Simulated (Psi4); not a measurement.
Geometry relaxation of CF₂O

- system: CF₂O
- method: BLYP/6-31G, RKS (Psi4 1.11)

The geometry comes from this level: PBE0-D4/def2-TZVP.

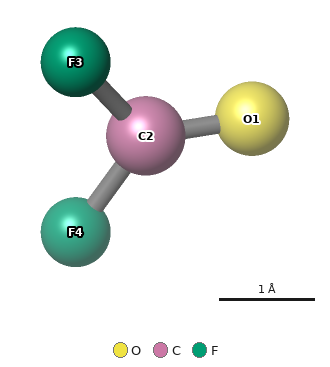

Fig. 1: The starting structure (ball-and-stick view, seen at a tilt; atoms are numbered from 1 in the order of the input). Bond lengths as drawn: C–F 1.31 Å and C–O 1.17 Å.

### The input (run.py)
```python
import numpy as np
from ase.calculators.psi4 import Psi4
from ase import Atoms
from ase.optimize import BFGS

a = Atoms(['O', 'C', 'F', 'F'], positions=[
    [-1.242660, -0.157400, 0.153910],
    [-0.091830, -0.011630, 0.011370],
    [0.845490, -0.826670, 0.424670],
    [0.488990, 0.995700, -0.589960],
])
calc = Psi4(atoms=a, method='blyp', basis='6-31G', memory='1600MB', num_threads=1, charge=0, multiplicity=1, label='calc', reference='rks')
a.calc = calc

opt = BFGS(a)
done = opt.run(fmax=0.02, steps=60)
print('converged:', done)
for s, p in zip(a.symbols, a.positions):
    print(f'{s:2s} {p[0]:12.6f} {p[1]:12.6f} {p[2]:12.6f}')
```

Run as:
```bash
python run.py
```

### What the program printed
```
gradient() will perform analytic gradient computation.

   => Loading Basis Set <=

    Name: 6-31G
    Role: ORBITAL
    Keyword: BASIS

         ---------------------------------------------------------
                                   SCF
                              RKS Reference
                        1 Threads,   1525 MiB Core
         ---------------------------------------------------------

  ==> Geometry <==

    Molecular point group: c1
    Full point group: C1

    Geometry (in Angstrom), charge = 0, multiplicity = 1:

       Center              X                  Y                   Z               Mass
    ------------   -----------------  -----------------  -----------------  -----------------
         O           -1.368100245374    -0.173289259485     0.169449486675    15.994914619570
         C           -0.177306031302    -0.022458306395     0.021960696203    12.000000000000
         F            0.820159088638    -0.882295898140     0.457527748701    18.998403162730
         F            0.443648126407     1.042374961662    -0.614059768822    18.998403162730

  Running in c1 symmetry.

  Rotational constants: A =      0.35933  B =      0.35532  C =      0.17866 [cm^-1]
  Rotational constants: A =  10772.29537  B =  10652.34413  C =   5355.99198 [MHz]
  Nuclear repulsion =  114.256761116479368

  Charge       = 0
  Multiplicity = 1
  Electrons    = 32
  Nalpha       = 16
  Nbeta        = 16

  ==> Algorithm <==

  SCF Algorithm Type is DF.
  DIIS enabled.
  MOM disabled.
  Fractional occupation disabled.
  Guess Type is SAD.
  Energy threshold   = 1.00e-08
  Density threshold  = 1.00e-08
  Integral threshold = 1.00e-12

  ==> Primary Basis <==

  Basis Set: 6-31G
    Blend: 6-31G
    Number of shells: 20
    Number of basis functions: 36
    Number of Cartesian functions: 36
    Spherical Harmonics?: false
    Max angular momentum: 1

  ==> DFT Potential <==

   => LibXC <=

    Version 7.1.2

   => Composite Functional: BLYP <=

    BLYP GGA Exchange-Correlation Functional

    Deriv               =              1
    GGA                 =           TRUE
    Meta                =          FALSE

    Exchange Hybrid     =          FALSE
    MP2 Hybrid          =          FALSE

   => Exchange Functionals <=

    1.0000     XC_GGA_X_B88

   => Correlation Functionals <=

    1.0000     XC_GGA_C_LYP

   => LibXC Density Thresholds  <==

    XC_GGA_C_LYP:  1.00E-14
    XC_GGA_X_B88:  1.00E-15

   => Molecular Quadrature <=

    Radial Scheme          =       TREUTLER
    Pruning Scheme         =           NONE
    Nuclear Scheme         =       TREUTLER

    Blocking Scheme        =         OCTREE
    BS radius alpha        =              1
    Pruning alpha          =              1
    Radial Points          =             75
    Spherical Points       =            302
    Total Points           =          86038
    Total Blocks           =            709
    Max Points             =            256
    Max Functions          =             35
    Weights Tolerance      =       1.00E-15

   => Loading Basis Set <=

    Name: (6-31G AUX)
    Role: JKFIT
    Keyword: DF_BASIS_SCF

  ==> Integral Setup <==

  DFHelper Memory: AOs need 0.004 GiB; user supplied 1.038 GiB.
  SCF_SUBTYPE=INCORE selected. In-core MEM_DF algorithm will be used.
  Using in-core AOs.

  ==> MemDFJK: Density-Fitted J/K Matrices <==

    J tasked:                   Yes
    K tasked:                    No
    wK tasked:                   No
    Memory [MiB]:              1062
    Algorithm:                 Core
    Schwarz Cutoff:           1E-12
    Mask sparsity (%):       0.4630
    Fitting Condition:        1E-10

   => Auxiliary Basis Set <=

  Basis Set: (6-31G AUX)
    Blend: CC-PVDZ-JKFIT
    Number of shells: 96
    Number of basis functions: 324
    Number of Cartesian functions: 324
    Spherical Harmonics?: false
    Max angular momentum: 3

  Cached 100.0% of DFT collocation blocks in 0.080 [GiB].

  Minimum eigenvalue in the overlap matrix is 1.6827740516E-02.
  Reciprocal condition number of the overlap matrix is 4.8438747034E-03.
    Using symmetric orthogonalization.

  ==> Pre-Iterations <==

  SCF Guess: Superposition of Atomic Densities via on-the-fly atomic UHF (no occupation information).

   -------------------------
    Irrep   Nso     Nmo
   -------------------------
     A         36      36
   -------------------------
    Total      36      36
   -------------------------

  ==> Iterations <==

                           Total Energy        Delta E     RMS |[F,P]|

   @DF-RKS iter SAD:  -312.60014096820032   -3.12600e+02   0.00000e+00
   @DF-RKS iter   1:  -312.69335138764274   -9.32104e-02   2.02445e-02 DIIS/ADIIS
   @DF-RKS iter   2:  -310.90272604721605    1.79063e+00   5.83217e-02 DIIS/ADIIS
   @DF-RKS iter   3:  -312.83429063864526   -1.93156e+00   1.21194e-02 DIIS/ADIIS
   @DF-RKS iter   4:  -312.88654050055510   -5.22499e-02   4.70280e-03 DIIS/ADIIS
   @DF-RKS iter   5:  -312.89639187858290   -9.85138e-03   7.69607e-04 DIIS/ADIIS
   @DF-RKS iter   6:  -312.89670063334268   -3.08755e-04   2.66131e-04 DIIS/ADIIS
   @DF-RKS iter   7:  -312.89673824085708   -3.76075e-05   1.77188e-05 DIIS
   @DF-RKS iter   8:  -312.89673845242601   -2.11569e-07   3.87354e-06 DIIS
   @DF-RKS iter   9:  -312.89673846056075   -8.13475e-09   9.19669e-08 DIIS
   @DF-RKS iter  10:  -312.89673846056547   -4.71800e-12   8.33427e-09 DIIS
  Energy and wave function converged.

  ==> Post-Iterations <==

   Electrons on quadrature grid:
      Ntotal   =   32.0000121226 ; deviation = 1.212e-05

    Orbital Energies [Eh]
    ---------------------

    Doubly Occupied:

       1A    -24.373762     2A    -24.373749     3A    -18.876185
       4A    -10.190830     5A     -1.198967     6A     -1.138847
       7A     -1.037887     8A     -0.605950     9A     -0.537261
      10A     -0.492849    11A     -0.466611    12A     -0.400915
      13A     -0.394794    14A     -0.380898    15A     -0.353252
      16A     -0.311272

    Virtual:

      17A     -0.091461    18A     -0.019790    19A      0.120657
      20A      0.275421    21A      0.430621    22A      0.448220
      23A      0.454767    24A      0.572778    25A      0.832098
      26A      0.863649    27A      0.921381    28A      1.082294
      29A      1.098678    30A      1.176139    31A      1.233179
      32A      1.241977    33A      1.313925    34A      1.649430
      35A      1.971542    36A      1.991941

    Final Occupation by Irrep:
              A
    DOCC [    16 ]
    NA   [    16 ]
    NB   [    16 ]

  @DF-RKS Final Energy:  -312.89673846056547

   => Energetics <=

    Nuclear Repulsion Energy =            114.2567611164793675
    One-Electron Energy =                -659.0398536679596191
    Two-Electron Energy =                 266.6883763874037072
    DFT Exchange-Correlation Energy =     -34.8020222964889712
    Empirical Dispersion Energy =           0.0000000000000000
    VV10 Nonlocal Energy =                  0.0000000000000000
    Total Energy =                       -312.8967384605654729

Computation Completed

Properties will be evaluated at   0.000000,   0.000000,   0.000000 [a0]

Properties computed using the SCF density matrix

 Multipole Moments:

 ------------------------------------------------------------------------------------
     Multipole            Electronic (a.u.)      Nuclear  (a.u.)        Total (a.u.)
 ------------------------------------------------------------------------------------

 L = 1.  Multiply by 2.5417464519 to convert [e a0] to [Debye]
 Dipole X            :          1.4801482           -1.1987916            0.2813565
 Dipole Y            :          0.1874816           -0.1518439            0.0356377
 Dipole Z            :         -0.1833274            0.1484794           -0.0348480
 Magnitude           :                                                    0.2857375

 ------------------------------------------------------------------------------------

	total time  =          2 seconds =       0.03 minutes

         ------------------------------------------------------------
                                   SCF GRAD
         ------------------------------------------------------------

  ==> Geometry <==

    Molecular point group: c1
    Full point group: C1

    Geometry (in Angstrom), charge = 0, multiplicity = 1:

       Center              X                  Y                   Z               Mass
    ------------   -----------------  -----------------  -----------------  -----------------
         O           -1.368100245374    -0.173289259485     0.169449486675    15.994914619570
         C           -0.177306031302    -0.022458306395     0.021960696203    12.000000000000
         F            0.820159088638    -0.882295898140     0.457527748701    18.998403162730
         F            0.443648126407     1.042374961662    -0.614059768822    18.998403162730

  Nuclear repulsion =  114.256761116479368

  ==> Basis Set <==

  Basis Set: 6-31G
    Blend: 6-31G
    Number of shells: 20
    Number of basis functions: 36
    Number of Cartesian functions: 36
    Spherical Harmonics?: false
    Max angular momentum: 1

  ==> DFJKGrad: Density-Fitted SCF Gradients <==

    Gradient:                    1
    J tasked:                  Yes
    K tasked:                   No
    wK tasked:                  No
    Integrals threads:           1
    Memory [MiB]:             1144
    Schwarz Cutoff:          1E-12
    Fitting Condition:       1E-10

   => Auxiliary Basis Set <=

  Basis Set: (6-31G AUX)
    Blend: CC-PVDZ-JKFIT
    Number of shells: 96
    Number of basis functions: 324
    Number of Cartesian functions: 324
    Spherical Harmonics?: false
    Max angular momentum: 3

  ==> DFT Potential <==

   => LibXC <=

    Version 7.1.2

   => Composite Functional: BLYP <=

    BLYP GGA Exchange-Correlation Functional

    Deriv               =              1
    GGA                 =           TRUE
    Meta                =          FALSE

    Exchange Hybrid     =          FALSE
    MP2 Hybrid          =          FALSE

   => Exchange Functionals <=

    1.0000     XC_GGA_X_B88

   => Correlation Functionals <=

    1.0000     XC_GGA_C_LYP

   => LibXC Density Thresholds  <==

    XC_GGA_C_LYP:  1.00E-14
    XC_GGA_X_B88:  1.00E-15

   => Molecular Quadrature <=

    Radial Scheme          =       TREUTLER
    Pruning Scheme         =           NONE
    Nuclear Scheme         =       TREUTLER

    Blocking Scheme        =         OCTREE
    BS radius alpha        =              1
    Pruning alpha          =              1
    Radial Points          =             75
    Spherical Points       =            302
    Total Points           =          86038
    Total Blocks           =            709
    Max Points             =            256
    Max Functions          =             35
    Weights Tolerance      =       1.00E-15

  -Total Gradient:
     Atom            X                  Y                   Z
    ------   -----------------  -----------------  -----------------
       1        0.000323154547     0.000040925865    -0.000040024483
       2        0.000002494849     0.000000343488    -0.000000317466
       3        0.000052619307     0.000036761190    -0.000023582420
       4        0.000064103360    -0.000021998022     0.000009133135

	total time  =          0 seconds =       0.00 minutes
```

### Trajectory as extended XYZ (Å, eV, eV/Å), 8 frames, from step=0 to step=7
```
4
Properties=species:S:1:pos:R:3:forces:R:3 step=0 energy=-8513.98342
O    -1.2427   -0.1574    0.1539   -4.6103  -0.5840   0.5710
C    -0.0918   -0.0116    0.0114    0.2869   0.0362  -0.0355
F     0.8455   -0.8267    0.4247    2.6912  -2.4843   1.2684
F     0.4890    0.9957   -0.5900    1.6126   3.0296  -1.8015
4
Properties=species:S:1:pos:R:3:forces:R:3 step=1 energy=-8514.30352
O    -1.3110   -0.1661    0.1624    1.8890   0.2393  -0.2340
C    -0.0902   -0.0114    0.0112   -2.8201  -0.3572   0.3493
F     0.8815   -0.8625    0.4431    0.5677  -0.5125   0.2610
F     0.5095    1.0387   -0.6154    0.3446   0.6280  -0.3740
4
Properties=species:S:1:pos:R:3:forces:R:3 step=2 energy=-8514.32976
O    -1.3034   -0.1651    0.1614   -1.2778  -0.1618   0.1583
C    -0.1304   -0.0165    0.0161    2.0854   0.2642  -0.2583
F     0.8941   -0.8775    0.4509   -0.4793   0.2684  -0.1272
F     0.5159    1.0561   -0.6256   -0.3537  -0.3739   0.2304
4
Properties=species:S:1:pos:R:3:forces:R:3 step=3 energy=-8514.35361
O    -1.3058   -0.1654    0.1617    0.1752   0.0222  -0.0217
C    -0.1129   -0.0143    0.0140   -0.0711  -0.0090   0.0088
F     0.8884   -0.8720    0.4482   -0.0627  -0.0133   0.0108
F     0.5125    1.0495   -0.6217   -0.0648  -0.0028   0.0050
4
Properties=species:S:1:pos:R:3:forces:R:3 step=4 energy=-8514.35387
O    -1.3039   -0.1652    0.1615    0.0482   0.0061  -0.0060
C    -0.1125   -0.0143    0.0139   -0.0030  -0.0004   0.0004
F     0.8875   -0.8720    0.4482   -0.0295  -0.0284   0.0176
F     0.5117    1.0493   -0.6215   -0.0389   0.0197  -0.0092
4
Properties=species:S:1:pos:R:3:forces:R:3 step=5 energy=-8514.35395
O    -1.3026   -0.1650    0.1613   -0.0172  -0.0022   0.0021
C    -0.1119   -0.0142    0.0139    0.0225   0.0028  -0.0028
F     0.8869   -0.8726    0.4485   -0.0095  -0.0259   0.0152
F     0.5108    1.0496   -0.6217   -0.0189   0.0223  -0.0117
4
Properties=species:S:1:pos:R:3:forces:R:3 step=6 energy=-8514.35399
O    -1.3020   -0.1649    0.1613   -0.0300  -0.0038   0.0037
C    -0.1114   -0.0141    0.0138    0.0168   0.0021  -0.0021
F     0.8865   -0.8733    0.4490   -0.0022  -0.0141   0.0081
F     0.5102    1.0502   -0.6220   -0.0075   0.0129  -0.0069
4
Properties=species:S:1:pos:R:3:forces:R:3 step=7 energy=-8514.35400
O    -1.3018   -0.1649    0.1612   -0.0166  -0.0021   0.0021
C    -0.1110   -0.0141    0.0137   -0.0001   0.0000   0.0000
F     0.8865   -0.8739    0.4493   -0.0027  -0.0019   0.0012
F     0.5099    1.0508   -0.6223   -0.0033   0.0011  -0.0005
```

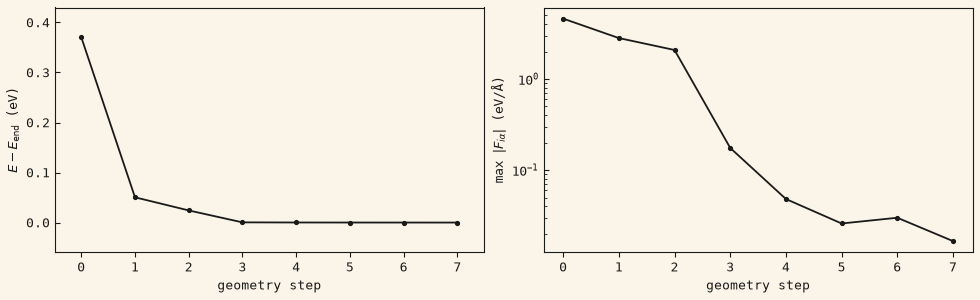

Fig. 2: Progress of the relaxation, step by step (steps are counted from 0).

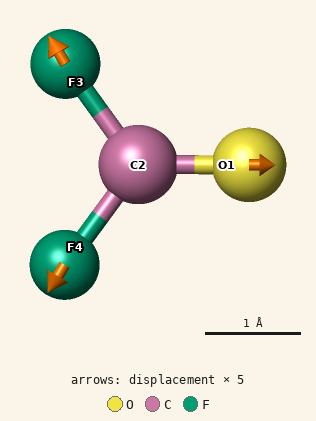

Fig. 3: The starting structure with the displacements as orange arrows, magnified 5 times (ball-and-stick view, seen at a tilt). The two geometries are laid on each other by the best rigid fit. Over 7 geometry steps the energy falls by 0.371 eV. The largest force component goes from 4.6 to 0.017 eV/Å. The largest moves after the best rigid fit, 0.069 Å, are those of F3 and F4. By element the largest moves are F 0.069 Å, O 0.056 Å, C 0.015 Å. Distances before and after: C2–F3 1.309 → 1.387 Å, O1–C2 1.169 → 1.209 Å. (Atoms are counted from 1 in the order of the input.)

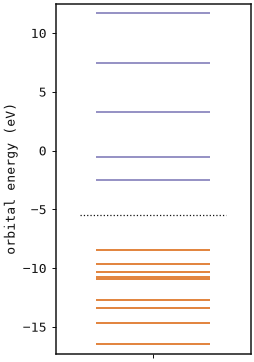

Fig. 4: Orbital energies near the frontier; the dotted line parts filled from empty levels, and levels within 0.02 eV of each other stand side by side. Highest filled −8.47 eV, lowest empty −2.49 eV, 5.98 eV apart.

### Results in brief

```tsv
quantity	value
outcome	converged
total energy	−312.896738 hartree
basis functions	36
HOMO	−8.47 eV
LUMO	−2.49 eV
dipole moment	0.73 D
hardware	1 thread of Intel Xeon @ 2.50GHz (Skylake/Cascade Lake), 12 GiB of memory available, shared host
wall time	19 s
peak memory	0.37 GiB
```
